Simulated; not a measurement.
## CH$_{9}$OPSi$_{2}$: molecular dynamics (part 4 of 4)

CH$_{9}$OPSi$_{2}$; RKS PBE-D4/STO-3G. It belongs to a series of runs on one base structure; here: dynamics from the start.

Geometry of the input (Å):
```
C  -1.7736  0.7957  -0.1991
Si -0.3382  -0.4246  -0.3449
P  -0.3403  -1.7488  1.4574
Si 1.6479  0.6700  -0.5513
O  2.1096  1.6398  0.8197
H  -2.7413  0.2710  -0.1246
H  -1.6720  1.4341  0.6945
H  -1.8235  1.4602  -1.0782
H  -0.5617  -1.2084  -1.5604
H  0.4976  -2.7104  0.8277
H  -1.5030  -2.4484  1.0333
H  2.6899  -0.3158  -0.8653
H  1.6079  1.6236  -1.6527
H  2.1877  0.9331  1.5730
```

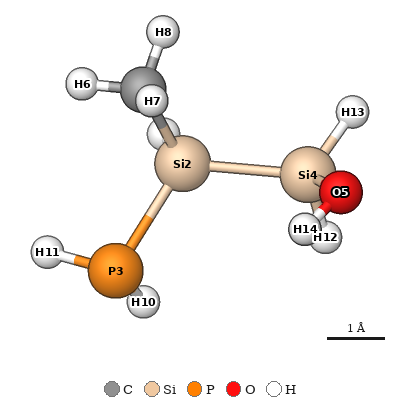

Fig. 1: The geometry at step 83 of the log (ball-and-stick view, seen at a tilt; atoms are numbered from 1 in the order of the input).

### Trajectory as extended XYZ, continued
```
14
Properties=species:S:1:pos:R:3:forces:R:3 step=67 time_fs=67.0 energy=-27929.17100 temperature=172.3
C    -1.7872    0.8004    0.1392   -0.4069  -0.5564  -0.2327
Si   -0.4109   -0.4275   -0.2394    0.0914  -0.9624   1.4261
P    -0.3904   -1.9434    1.5009   -0.8472   1.1072  -0.6058
Si    1.5473    0.6004   -0.5432    0.4591   1.1847  -1.0587
O     2.1571    1.7164    0.6389   -0.2272   0.3817  -0.3199
H    -2.7735    0.3355    0.3899    0.6371   0.1910  -0.0734
H    -1.4654    1.4332    0.9599   -0.0538   0.3834   0.7125
H    -1.9376    1.4659   -0.7142   -0.1669   0.2111  -0.3910
H    -0.6982   -1.0982   -1.4774   -0.2274  -0.3084  -0.5338
H     0.3838   -2.9754    0.9056   -0.2192   0.0479  -0.5402
H    -1.6535   -2.3673    0.9420    0.5947  -0.4497   0.4285
H     2.5744   -0.4064   -0.7259    0.2124  -0.4167  -0.2267
H     1.4888    1.4315   -1.7905    0.0985  -0.5684   0.7086
H     2.0350    1.1744    1.4957    0.0553  -0.2450   0.7065
14
Properties=species:S:1:pos:R:3:forces:R:3 step=69 time_fs=69.0 energy=-27929.14944 temperature=177.7
C    -1.7878    0.8053    0.1478    0.9247   0.1915  -0.1931
Si   -0.4092   -0.4250   -0.2420   -0.4268  -1.2911   0.9902
P    -0.3904   -1.9515    1.5014   -1.1048   1.1078  -0.7546
Si    1.5413    0.6042   -0.5441    0.2549   1.2428  -1.2890
O     2.1616    1.7100    0.6331   -0.3902  -0.1866   0.7845
H    -2.7257    0.3319    0.4224   -0.6064  -0.3186  -0.0771
H    -1.4719    1.4058    1.0093   -0.0526   0.3434   0.1314
H    -1.9313    1.4782   -0.7176   -0.2163  -0.0236   0.2029
H    -0.7662   -1.1010   -1.4904    0.0577  -0.0030   0.0003
H     0.3928   -2.9741    0.9031   -0.2361   0.0077  -0.5461
H    -1.6696   -2.3892    0.9494    0.9371  -0.3091   0.4965
H     2.5435   -0.3981   -0.7263    0.5888  -0.7982  -0.2487
H     1.5188    1.4165   -1.7917   -0.0115  -0.4218   0.5294
H     1.9990    1.1312    1.4880    0.2814   0.4587  -0.0265
14
Properties=species:S:1:pos:R:3:forces:R:3 step=70 time_fs=70.0 energy=-27929.13101 temperature=172.9
C    -1.7877    0.8076    0.1520    1.4629   0.6439  -0.0022
Si   -0.4085   -0.4242   -0.2423   -0.7090  -1.4568   0.7049
P    -0.3905   -1.9547    1.5014   -0.9403   1.0604  -0.7757
Si    1.5384    0.6067   -0.5456    0.4195   0.8625  -1.1712
O     2.1634    1.7065    0.6311   -0.4622  -0.3846   1.1721
H    -2.7055    0.3254    0.4373   -1.0841  -0.5164  -0.0978
H    -1.4781    1.3950    1.0400   -0.0990   0.2152  -0.3416
H    -1.9304    1.4855   -0.7200   -0.2281  -0.1714   0.5290
H    -0.8022   -1.1038   -1.4983    0.2304   0.1734   0.3121
H     0.3971   -2.9734    0.8947   -0.2763   0.0635  -0.4820
H    -1.6654   -2.4071    0.9621    0.8675  -0.2770   0.4245
H     2.5376   -0.4053   -0.7284    0.5064  -0.7131  -0.2078
H     1.5344    1.4032   -1.7838   -0.0633  -0.2089   0.2302
H     1.9856    1.1161    1.4868    0.3756   0.7093  -0.2944
14
Properties=species:S:1:pos:R:3:forces:R:3 step=72 time_fs=72.0 energy=-27929.12712 temperature=160.8
C    -1.7848    0.8138    0.1603    1.1189   0.3862   0.7412
Si   -0.4080   -0.4235   -0.2416   -1.1671  -1.5947   0.3368
P    -0.3908   -1.9593    1.5004   -0.1140   1.0717  -0.6461
Si    1.5329    0.6122   -0.5500    1.1104  -0.4386  -0.6762
O     2.1663    1.6984    0.6293   -0.4900  -0.4070   1.2892
H    -2.6954    0.3003    0.4604   -0.7476  -0.2539  -0.4116
H    -1.4953    1.3749    1.0877   -0.0824   0.1538  -0.8427
H    -1.9359    1.4995   -0.7064   -0.2503  -0.1780   0.6553
H    -0.8650   -1.1073   -1.5026    0.5023   0.3908   0.6813
H     0.3982   -2.9702    0.8678   -0.3242   0.1973  -0.3110
H    -1.6337   -2.4438    0.9981    0.2113  -0.3638   0.0946
H     2.5399   -0.4416   -0.7407   -0.0682  -0.0749  -0.0427
H     1.5594    1.3741   -1.7645   -0.1238   0.3344  -0.5450
H     1.9689    1.1059    1.4814    0.4245   0.7766  -0.3231
14
Properties=species:S:1:pos:R:3:forces:R:3 step=74 time_fs=74.0 energy=-27929.13286 temperature=179.7
C    -1.7790    0.8210    0.1699   -0.2319  -1.0033   1.4412
Si   -0.4098   -0.4244   -0.2406   -1.3911  -1.3819   0.3457
P    -0.3913   -1.9619    1.4982    0.8751   1.1608  -0.4707
Si    1.5289    0.6186   -0.5561    1.6412  -1.4240  -0.4041
O     2.1690    1.6892    0.6299   -0.3138   0.1201   0.5687
H    -2.7168    0.2722    0.4662    0.4706   0.4674  -0.7483
H    -1.5095    1.3568    1.1059    0.0377   0.3525  -0.5334
H    -1.9540    1.5136   -0.6625   -0.2446   0.2186   0.0631
H    -0.9107   -1.0976   -1.4868    0.5869   0.3409   0.5897
H     0.3860   -2.9603    0.8256   -0.2445   0.2849  -0.1234
H    -1.5897   -2.4887    1.0325   -0.7199  -0.5218  -0.2711
H     2.5421   -0.4831   -0.7497   -0.5657   0.5506   0.0843
H     1.5792    1.3587   -1.7675   -0.1393   0.5711  -0.8247
H     1.9692    1.1246    1.4752    0.2392   0.2640   0.2831
14
Properties=species:S:1:pos:R:3:forces:R:3 step=76 time_fs=76.0 energy=-27929.19012 temperature=211.4
C    -1.7731    0.8241    0.1838   -0.8456  -1.4423   0.7958
Si   -0.4132   -0.4275   -0.2398   -1.3462  -0.8450   0.7695
P    -0.3900   -1.9638    1.4946    0.7781   0.9189  -0.5603
Si    1.5270    0.6233   -0.5618    1.6566  -1.4180  -0.7775
O     2.1704    1.6796    0.6318   -0.0640   0.7407  -0.2570
H    -2.7215    0.2604    0.4452    0.7493   0.6147  -0.5371
H    -1.5189    1.3579    1.1010    0.1710   0.5493   0.2459
H    -1.9848    1.5359   -0.6185   -0.0586   0.2203  -0.2162
H    -0.9396   -1.0777   -1.4514    0.4403   0.0396   0.0377
H     0.3648   -2.9423    0.7787    0.0046   0.2280  -0.0277
H    -1.5719   -2.5587    1.0560   -0.7173  -0.2418  -0.2390
H     2.5248   -0.5023   -0.7533   -0.5853   0.6945   0.0961
H     1.5923    1.3652   -1.8016   -0.1641   0.2612  -0.1920
H     1.9779    1.1590    1.4833   -0.0186  -0.3200   0.8618
14
Properties=species:S:1:pos:R:3:forces:R:3 step=78 time_fs=78.0 energy=-27929.22273 temperature=217.1
C    -1.7697    0.8225    0.1982   -0.2872  -0.2986  -0.1180
Si   -0.4166   -0.4317   -0.2380   -1.1498  -0.2145   1.2636
P    -0.3876   -1.9647    1.4893   -0.0233   0.3058  -0.7968
Si    1.5277    0.6253   -0.5688    1.1399  -0.7858  -1.2160
O     2.1718    1.6721    0.6327   -0.0221   0.6974   0.1302
H    -2.7004    0.2710    0.4010   -0.1606   0.0055   0.0863
H    -1.5284    1.3808    1.1030    0.1175   0.2918   0.4368
H    -2.0181    1.5609   -0.5860    0.3161  -0.1588  -0.0980
H    -0.9564   -1.0609   -1.4167    0.1912  -0.2990  -0.5966
H     0.3440   -2.9207    0.7316    0.2647   0.1287   0.0181
H    -1.5769   -2.6385    1.0694   -0.0262   0.4004   0.0344
H     2.4876   -0.4939   -0.7576   -0.1339   0.3059   0.0090
H     1.5971    1.3805   -1.8474   -0.1880  -0.1722   0.6561
H     1.9828    1.1861    1.5180   -0.0385  -0.2068   0.1909
14
Properties=species:S:1:pos:R:3:forces:R:3 step=80 time_fs=80.0 energy=-27929.09980 temperature=151.6
C    -1.7663    0.8197    0.2133    0.3468   1.1059  -0.1733
Si   -0.4213   -0.4365   -0.2343   -0.9912   0.1630   1.3219
P    -0.3847   -1.9668    1.4825   -0.5759  -0.2459  -0.9172
Si    1.5308    0.6254   -0.5778    0.2895  -0.1081  -1.1097
O     2.1725    1.6665    0.6317   -0.0561   0.4634   0.9865
H    -2.6875    0.2816    0.3645   -0.9411  -0.5169   0.5807
H    -1.5329    1.4155    1.1221   -0.1148  -0.3969  -0.1077
H    -2.0392    1.5752   -0.5613    0.6289  -0.4110  -0.0233
H    -0.9679   -1.0556   -1.4046    0.0822  -0.3919  -0.7815
H     0.3344   -2.8978    0.6876    0.4115   0.0551   0.0703
H    -1.5819   -2.7066    1.0822    0.5094   0.9214   0.2005
H     2.4463   -0.4761   -0.7604    0.5510  -0.3872  -0.1426
H     1.5962    1.3901   -1.8723   -0.1754  -0.3447   1.0062
H     1.9879    1.2051    1.5585    0.0353   0.0938  -0.9106
14
Properties=species:S:1:pos:R:3:forces:R:3 step=81 time_fs=81.0 energy=-27929.06229 temperature=138.4
C    -1.7646    0.8192    0.2207    0.1232   1.1403   0.0282
Si   -0.4243   -0.4388   -0.2321   -1.0126   0.1697   1.0639
P    -0.3836   -1.9684    1.4785   -0.6517  -0.4348  -0.9324
Si    1.5322    0.6253   -0.5827   -0.0586   0.0504  -0.7934
O     2.1724    1.6644    0.6315   -0.0388   0.4620   1.1033
H    -2.6941    0.2791    0.3553   -0.7185  -0.4054   0.6632
H    -1.5340    1.4275    1.1328   -0.2008  -0.6401  -0.3262
H    -2.0434    1.5722   -0.5512    0.6792  -0.3249  -0.1207
H    -0.9740   -1.0594   -1.4119    0.1510  -0.2757  -0.5723
H     0.3367   -2.8870    0.6683    0.4054   0.0514   0.1221
H    -1.5820   -2.7302    1.0900    0.6451   1.0583   0.2111
H     2.4309   -0.4717   -0.7615    0.8105  -0.6545  -0.2064
H     1.5939    1.3898   -1.8711   -0.1547  -0.2887   0.9163
H     1.9909    1.2166    1.5712    0.0214   0.0920  -1.1569
14
Properties=species:S:1:pos:R:3:forces:R:3 step=83 time_fs=83.0 energy=-27929.10628 temperature=162.8
C    -1.7608    0.8200    0.2353   -0.9236   0.1112   0.4197
Si   -0.4308   -0.4439   -0.2268   -1.1373   0.0412   0.3838
P    -0.3821   -1.9732    1.4686   -0.1612  -0.5367  -0.8579
Si    1.5339    0.6253   -0.5925   -0.2304  -0.2885   0.2085
O     2.1722    1.6605    0.6340    0.1026   0.7892   0.1002
H    -2.7226    0.2672    0.3595    0.3825   0.2191   0.5609
H    -1.5420    1.4325    1.1482   -0.1736  -0.6807  -0.3403
H    -2.0331    1.5529   -0.5364    0.5449   0.1265  -0.4934
H    -0.9858   -1.0729   -1.4368    0.3666   0.0629   0.0400
H     0.3538   -2.8700    0.6303    0.2152   0.1466   0.3270
H    -1.5672   -2.7492    1.1141    0.4431   0.9475   0.0332
H     2.4204   -0.4801   -0.7713    0.8555  -0.6481  -0.2293
H     1.5874    1.3823   -1.8449   -0.1091   0.0847   0.2621
H     1.9921    1.2414    1.5627   -0.1753  -0.3749  -0.4144
14
Properties=species:S:1:pos:R:3:forces:R:3 step=85 time_fs=85.0 energy=-27929.14233 temperature=177.5
C    -1.7607    0.8199    0.2498   -1.3823  -0.7879  -0.1402
Si   -0.4386   -0.4491   -0.2206   -1.0861  -0.0339  -0.1171
P    -0.3807   -1.9795    1.4569    0.8746  -0.1181  -0.5346
Si    1.5360    0.6252   -0.6014    0.1354  -1.3987   1.1635
O     2.1718    1.6572    0.6351    0.2740   1.1471  -1.1828
H    -2.7321    0.2601    0.3835    0.7360   0.5069   0.3275
H    -1.5584    1.4158    1.1486    0.1004  -0.1567   0.3254
H    -2.0032    1.5403   -0.5374    0.3297   0.2353  -0.4905
H    -0.9862   -1.0886   -1.4579    0.4801   0.3219   0.4880
H     0.3771   -2.8534    0.6023    0.0104   0.1706   0.4604
H    -1.5369   -2.7370    1.1380   -0.3213   0.3855  -0.3127
H     2.4395   -0.5111   -0.7901    0.3087   0.0579  -0.1277
H     1.5757    1.3775   -1.8124   -0.0621   0.5609  -0.5782
H     1.9850    1.2531    1.5401   -0.3976  -0.8909   0.7191
14
Properties=species:S:1:pos:R:3:forces:R:3 step=87 time_fs=87.0 energy=-27929.17299 temperature=194.3
C    -1.7644    0.8174    0.2627   -0.7839  -0.5068  -1.1581
Si   -0.4483   -0.4538   -0.2152   -0.7322   0.0510  -0.1905
P    -0.3773   -1.9860    1.4445    1.6480   0.7249   0.0928
Si    1.5381    0.6233   -0.6080    0.4813  -2.1491   1.2163
O     2.1718    1.6555    0.6336    0.1306   0.7874  -0.6227
H    -2.7119    0.2661    0.4131   -0.0285   0.2061   0.1204
H    -1.5751    1.3949    1.1577    0.3624   0.3132   0.7223
H    -1.9604    1.5353   -0.5622    0.1620  -0.1580   0.1976
H    -0.9691   -1.0931   -1.4655    0.3893   0.3605   0.5409
H     0.3997   -2.8272    0.5980    0.0283  -0.1322   0.2514
H    -1.5158   -2.7105    1.1514   -1.0990  -0.2720  -0.6393
H     2.4696   -0.5440   -0.8143   -0.2703   0.7711  -0.0071
H     1.5634    1.3928   -1.8023   -0.0462   0.6000  -0.7272
H     1.9674    1.2314    1.5398   -0.2419  -0.5961   0.2031
14
Properties=species:S:1:pos:R:3:forces:R:3 step=89 time_fs=89.0 energy=-27929.21667 temperature=236.2
C    -1.7698    0.8122    0.2715    0.2425   0.3703  -0.9673
Si   -0.4606   -0.4584   -0.2101   -0.0314   0.2889   0.1681
P    -0.3729   -1.9916    1.4316    1.0699   0.9503   0.5753
Si    1.5412    0.6184   -0.6125    0.4450  -1.8436   0.4479
O     2.1730    1.6567    0.6294   -0.1915   0.0837   0.5761
H    -2.6930    0.2718    0.4461   -0.9026  -0.1554  -0.0632
H    -1.5813    1.3856    1.1883    0.3808   0.1215   0.0347
H    -1.9116    1.5214   -0.5883   -0.1287  -0.3546   0.7563
H    -0.9351   -1.0868   -1.4538    0.0938   0.1532   0.1150
H     0.4215   -2.8086    0.6109    0.1501  -0.5174  -0.1280
H    -1.5376   -2.6963    1.1425   -0.6961  -0.2353  -0.6224
H     2.4954   -0.5465   -0.8370   -0.4880   0.9582   0.0386
H     1.5490    1.4286   -1.8166   -0.0482   0.1105  -0.1076
H     1.9471    1.1889    1.5426    0.1044   0.0697  -0.8234
14
Properties=species:S:1:pos:R:3:forces:R:3 step=91 time_fs=91.0 energy=-27929.22246 temperature=237.4
C    -1.7746    0.8061    0.2781    0.3969   0.3951   0.1773
Si   -0.4737   -0.4626   -0.2055    0.7495   0.5319   0.6467
P    -0.3677   -1.9957    1.4188   -0.0765   0.4934   0.6234
Si    1.5439    0.6120   -0.6162    0.0144  -0.7679  -0.2704
O     2.1753    1.6603    0.6251   -0.3967  -0.3243   0.7653
H    -2.7042    0.2742    0.4779   -0.7480  -0.0156  -0.3054
H    -1.5754    1.3790    1.2230    0.2789  -0.2283  -0.8521
H    -1.8701    1.4916   -0.5945   -0.4486   0.0110   0.6469
H    -0.8928   -1.0773   -1.4404   -0.2388  -0.1374  -0.4745
H     0.4465   -2.8098    0.6214    0.0863  -0.6142  -0.2972
H    -1.5865   -2.6864    1.1084    0.4026   0.1840  -0.3602
H     2.5061   -0.5108   -0.8533   -0.2609   0.5542  -0.0276
H     1.5315    1.4664   -1.8359   -0.0415  -0.4461   0.5452
H     1.9224    1.1521    1.5168    0.2825   0.3641  -0.8175
14
Properties=species:S:1:pos:R:3:forces:R:3 step=93 time_fs=93.0 energy=-27929.19905 temperature=225.3
C    -1.7777    0.7982    0.2846   -0.2379  -0.5047   0.8683
Si   -0.4849   -0.4665   -0.1992    1.3118   0.5571   0.6710
P    -0.3631   -1.9997    1.4068   -0.3741  -0.1349   0.3908
Si    1.5451    0.6053   -0.6198   -0.6267   0.4733  -0.4661
O     2.1773    1.6632    0.6216   -0.3392  -0.1686  -0.1639
H    -2.7355    0.2796    0.4986   -0.0108   0.3212  -0.5178
H    -1.5635    1.3612    1.2258    0.2909  -0.0872  -0.7266
H    -1.8460    1.4621   -0.5793   -0.6329   0.6281   0.0256
H    -0.8586   -1.0713   -1.4400   -0.4033  -0.2614  -0.7145
H     0.4743   -2.8375    0.6237   -0.2689  -0.2542  -0.1033
H    -1.6107   -2.6710    1.0611    0.9173   0.3157  -0.1486
H     2.5117   -0.4514   -0.8692    0.2742  -0.2280  -0.1751
H     1.5137    1.4886   -1.8385   -0.0524  -0.7003   0.7527
H     1.9070    1.1285    1.4628    0.1519   0.0439   0.3074
14
Properties=species:S:1:pos:R:3:forces:R:3 step=94 time_fs=94.0 energy=-27929.18655 temperature=216.8
C    -1.7788    0.7942    0.2888   -0.5549  -0.9071   0.7293
Si   -0.4897   -0.4685   -0.1954    1.4869   0.4688   0.4060
P    -0.3613   -2.0019    1.4014   -0.2170  -0.4242   0.2568
Si    1.5451    0.6024   -0.6221   -0.9005   0.8515  -0.3002
O     2.1782    1.6646    0.6196   -0.2899  -0.0437  -0.6356
H    -2.7505    0.2871    0.5021    0.2534   0.3935  -0.5336
H    -1.5539    1.3493    1.2170    0.3361   0.1419  -0.3155
H    -1.8415    1.4552   -0.5690   -0.6406   0.8117  -0.2064
H    -0.8454   -1.0710   -1.4481   -0.4045  -0.2128  -0.5945
H     0.4857   -2.8579    0.6222   -0.4728   0.0164   0.0564
H    -1.6074   -2.6618    1.0346    0.8911   0.2644  -0.0837
H     2.5177   -0.4224   -0.8797    0.5183  -0.5784  -0.2440
H     1.5040    1.4890   -1.8271   -0.0705  -0.6215   0.5785
H     1.9005    1.1167    1.4356    0.0648  -0.1606   0.8865
14
Properties=species:S:1:pos:R:3:forces:R:3 step=96 time_fs=96.0 energy=-27929.20394 temperature=216.5
C    -1.7822    0.7838    0.2998   -0.6204  -0.6331  -0.4981
Si   -0.4974   -0.4722   -0.1873    1.6513   0.1493  -0.6383
P    -0.3592   -2.0064    1.3916    0.2302  -0.5805   0.2780
Si    1.5448    0.5977   -0.6262   -1.0820   0.7040   0.3684
O     2.1796    1.6666    0.6135   -0.4517  -0.3276  -0.4270
H    -2.7669    0.3132    0.4976    0.1362   0.1897  -0.3204
H    -1.5265    1.3317    1.1975    0.3849   0.5148   0.5366
H    -1.8449    1.4673   -0.5532   -0.4996   0.4862   0.0440
H    -0.8257   -1.0786   -1.4832   -0.2780   0.0977   0.1379
H     0.4888   -2.8877    0.6203   -0.5752   0.3035   0.1660
H    -1.5799   -2.6339    0.9771    0.3974  -0.0359  -0.0470
H     2.5412   -0.3842   -0.9047    0.6232  -0.8303  -0.2794
H     1.4827    1.4721   -1.7879   -0.1253  -0.1006  -0.2098
H     1.8887    1.0877    1.4096    0.2090   0.0628   0.8891
14
Properties=species:S:1:pos:R:3:forces:R:3 step=98 time_fs=98.0 energy=-27929.17657 temperature=215.9
C    -1.7883    0.7710    0.3117    0.0009   0.7391  -1.1357
Si   -0.5032   -0.4767   -0.1803    1.8126   0.0234  -1.4795
P    -0.3584   -2.0107    1.3823    0.5509  -0.3276   0.6610
Si    1.5438    0.5934   -0.6296   -0.5670  -0.2690   0.9345
O     2.1805    1.6677    0.6062   -0.7707  -0.9674   0.5225
H    -2.7790    0.3431    0.4801   -0.3380  -0.1624   0.1118
H    -1.4802    1.3292    1.1972    0.0227   0.1940   0.4033
H    -1.8631    1.4969   -0.5333   -0.2280  -0.1496   0.5102
H    -0.8026   -1.0838   -1.5109   -0.2342   0.2788   0.6420
H     0.4644   -2.9041    0.6226   -0.2625   0.2377  -0.0068
H    -1.5406   -2.6053    0.9183   -0.3822  -0.4134  -0.0975
H     2.5875   -0.3763   -0.9339    0.0252  -0.3687  -0.1160
H     1.4577    1.4533   -1.7560   -0.1792   0.4617  -0.9763
H     1.8838    1.0647    1.4165    0.5496   0.7232   0.0263
14
Properties=species:S:1:pos:R:3:forces:R:3 step=100 time_fs=100.0 energy=-27929.11119 temperature=195.4
C    -1.7946    0.7590    0.3213    0.2614   1.5307  -0.3414
Si   -0.5062   -0.4815   -0.1758    1.9316   0.1142  -1.8477
P    -0.3572   -2.0159    1.3732    0.0510  -0.1119   1.0359
Si    1.5420    0.5889   -0.6315    0.0573  -0.7308   0.7381
O     2.1796    1.6676    0.6001   -0.7451  -0.9370   0.5630
H    -2.8047    0.3620    0.4686   -0.1300  -0.2269   0.4191
H    -1.4318    1.3345    1.2104   -0.5694  -0.4943  -0.2402
H    -1.8892    1.5181   -0.4868   -0.0004  -0.1892   0.1745
H    -0.7826   -1.0858   -1.5173   -0.2669   0.2837   0.7296
H     0.4319   -2.9071    0.6270    0.3169  -0.1096  -0.3849
H    -1.5175   -2.5944    0.8505   -0.5929  -0.4585   0.0487
H     2.6381   -0.3800   -0.9606   -0.6856   0.1906   0.0880
H     1.4267    1.4508   -1.7580   -0.1541   0.4292  -0.8915
H     1.8976    1.0716    1.4222    0.5261   0.7099  -0.0911
```

### Summary

- outcome: finished
- mean temperature over the second half: 194 K
- trajectory: 100 steps, 100 fs
- ensemble: nvt_langevin
- temperature in the input: 300.0 K
- time step: 1.0 fs
- potential energy (last step): −27929.1112 eV
- mean-field energy (last step): −27928.7529 eV
- largest force (length of the vector) (last step): 2.675 eV/Å
- hardware: 1 thread of Intel Xeon @ 2.50GHz (Skylake/Cascade Lake), 12 GiB of memory available, shared host
- wall time: 6.7 min
- peak memory: 0.12 GiB

### Remarks

So short a trajectory is not equilibrated. The logged temperature at the start can lie below the typed one, since it is counted over all degrees of freedom. The mean temperature stays far from the 300 K of the thermostat over the second half: the run isn't equilibrated.
